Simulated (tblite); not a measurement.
# Frequency calculation of C9H9FN2

- system: C9H9FN2
- method: GFN2-xTB harmonic vibrations, gas phase (tblite 0.8.0)

It belongs to a series of runs on one base structure; here: constitutional isomer.

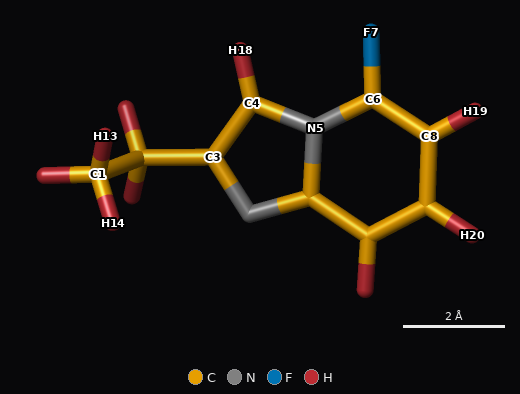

Fig. 1: The structure as given in the input (stick view, seen at a tilt; atoms are numbered from 1 in the order of the input).

### The input
```
{"job": {"kind": "ir", "xc": "GFN2-xTB", "basis": "xTB"}, "charge": 0, "multiplicity": 1}
C     -3.324380    -0.251519     0.649408
C     -2.596814    -0.325877    -0.694715
C     -1.128624    -0.161089    -0.507070
C     -0.390522     1.000197    -0.593458
N      0.894507     0.653671    -0.306730
C      2.046357     1.350958    -0.239931
F      1.952379     2.667311    -0.498543
C      3.225185     0.752780     0.072183
C      3.239905    -0.634136     0.332992
C      2.088371    -1.366821     0.273132
C      0.882469    -0.730135    -0.051652
N     -0.337062    -1.205647    -0.175534
H     -3.164577     0.718278     1.116091
H     -2.947931    -1.023189     1.316022
H     -4.392788    -0.397808     0.509354
H     -2.968122     0.454872    -1.361065
H     -2.781224    -1.299705    -1.149951
H     -0.675194     2.003378    -0.834221
H      4.125143     1.341677     0.115498
H      4.177175    -1.104778     0.581327
H      2.066827    -2.425474     0.467121
```

The first line tells a small driver script what to run in tblite; the rest is the geometry in Å.

Run on 1 CPU thread, shared host.

Launch command:
```bash
OMP_NUM_THREADS=1 python <driver script> task.json out
```

### Log
```
mode    cm-1     km/mol
  1      21.0      0.15
  2      89.1      0.71
  3     160.4      5.28
  4     176.7      1.19
  5     205.1      1.31
  6     235.4      3.02
  7     263.3      0.38
  8     333.1      5.31
  9     393.4      3.06
 10     460.1      3.24
 11     495.3      1.31
 12     503.1      2.73
 13     554.3      3.43
 14     585.1      5.07
 15     620.9      2.77
 16     670.7      1.48
 17     699.6      9.60
 18     730.6     10.51
 19     765.0     14.39
 20     792.2     49.50
 21     820.0      1.65
 22     856.4      1.33
 23     863.1      0.03
 24     905.6      0.09
 25     977.1      5.18
 26    1026.0     34.77
 27    1053.7      4.80
 28    1063.9      2.70
 29    1081.0      9.91
 30    1088.4     11.58
 31    1129.8     37.74
 32    1162.1      0.85
 33    1203.4     95.03
 34    1232.4      7.29
 35    1249.3     60.08
 36    1282.6     21.75
 37    1314.2      0.39
 38    1359.1     36.98
 39    1371.0      1.06
 40    1403.5      0.75
 41    1460.6      6.64
 42    1476.2     11.75
 43    1496.2     16.93
 44    1500.4     39.99
 45    1501.8     96.67
 46    1526.4     63.43
 47    1554.3     11.63
 48    1634.3     22.09
 49    2983.1     34.01
 50    2997.8     13.17
 51    3032.4     47.12
 52    3036.1     48.46
 53    3047.8     23.51
 54    3110.1     11.47
 55    3132.1      8.05
 56    3135.1      2.78
 57    3188.4      6.03
```

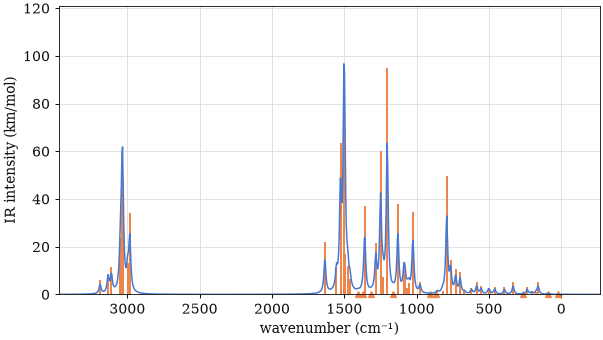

Fig. 2: Harmonic infrared spectrum, unscaled: sticks (degenerate modes added up, dark ones marked on the axis) with a Lorentzian envelope of 16 cm⁻¹ full width, scaled to the tallest stick. 57 modes from 21 to 3188 cm⁻¹, none imaginary. The strongest line is at 1502 cm⁻¹ (97 km/mol).

### Summary

```csv
quantity,value
outcome,converged
total energy,−937.6760 eV
zero-point energy,101.5140 kcal/mol
wall time,1.7 s
peak memory,0.18 GiB
```

Hardware used: one thread of Arm Neoverse N1. The machine was shared with other jobs.
